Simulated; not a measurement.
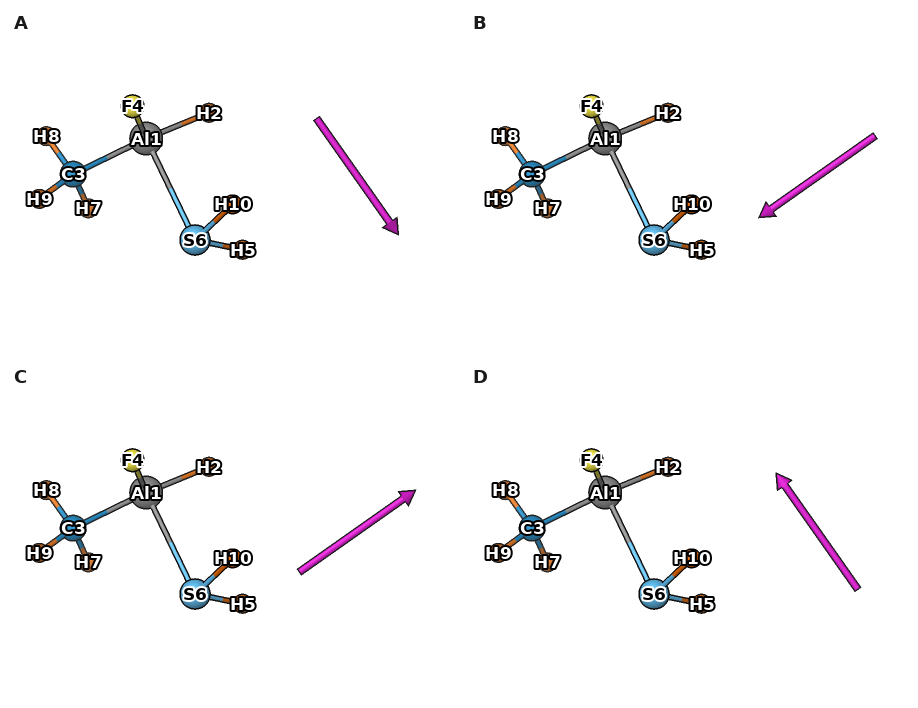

The same molecule four times, each with an arrow. The geometry was computed by an optimisation with PBE0-D4/def2-TZVP. Method: RKS PBE0-D4/def2-TZVP.

Question: Which arrow points along the dipole moment, from the negative to the positive end?

Answer: A. The dipole moment is 3.69 D; it points from the side of H8 to the side of H5 (the outermost atoms at the two ends).

Run time: the PBE0-D4/def2-TZVP run behind this (10 atoms in its input) took 71 s (wall time) on 4 threads (processor not recorded). The program was a development build.
